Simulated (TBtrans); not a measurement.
# Eigenchannels: Si chain with one bond drawn out by 0.5 Å

The transmission of a Si chain with one bond drawn out by 0.5 Å is taken apart here into eigenchannels, independent ways through the junction (PBE in SIESTA and TBtrans, DZP basis). They are numbered by size at each energy, so that one number can stand for different waves at different energies. The atoms stand where they were built, without relaxation. Both spins are treated alike.

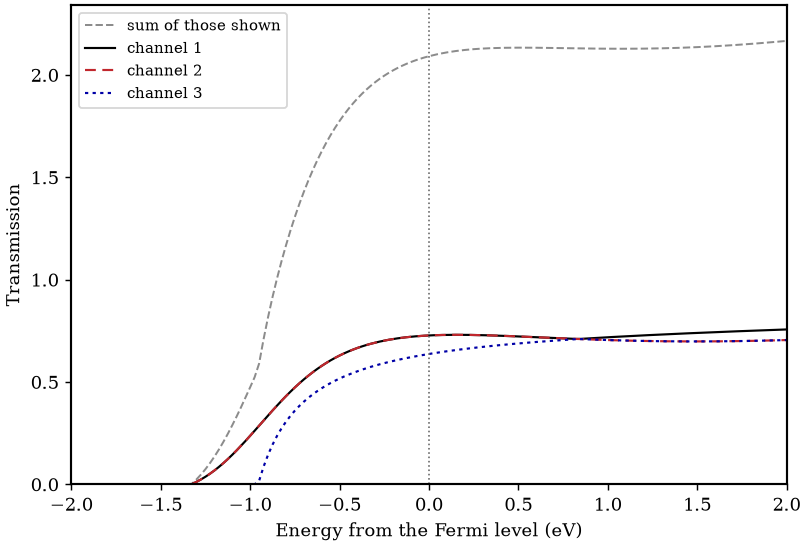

At the Fermi level channel 1, channel 2 and channel 3 pass 0.73, 0.73 and 0.64 of an electron wave for each spin. In this window channel 2 passes more than a tenth only from −1.15 eV on. The leads are straight, evenly spaced chains, which a free chain of such atoms needn't be.

Unless a measurement is named, the values are calculated.

The run (TBtrans, transmission, PBE, Si, 12 atoms, k-mesh 1×1×2, basis DZP, transverse mesh 1×1) took 1.9 s on 2 MPI ranks of Arm Neoverse V1, shared host. The earlier runs whose files it reads are not counted.
